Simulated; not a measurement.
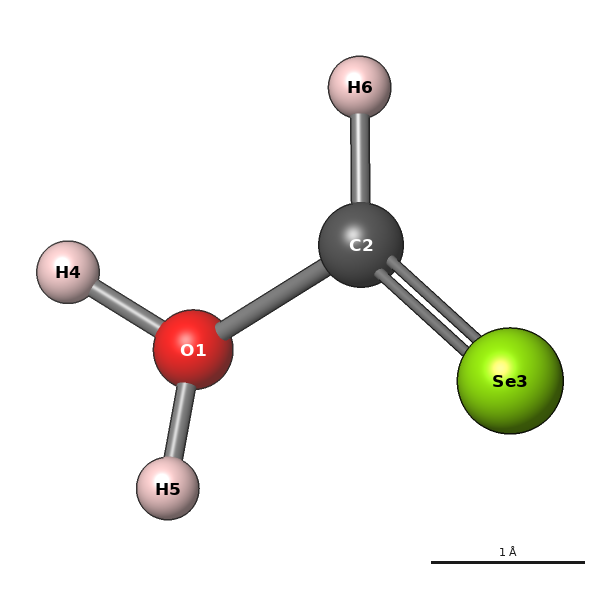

The atoms are numbered. Charge +1, singlet. The computed structure is the end point of a PBE0-D4/def2-TZVP optimisation. No frequency run is at hand to confirm it as a minimum.

Describe the coordination of atom 2.

Answer. C2 has 3 neighbours (O1 at 1.51, Se3 at 1.70, H6 at 1.09 Å); the arrangement is trigonal planar.

Timing: the PBE0-D4/def2-TZVP relaxation behind this (6 atoms in its input) took 20 s of wall time on 2 threads of Arm Neoverse V1. The host was shared, and the program was a development build.
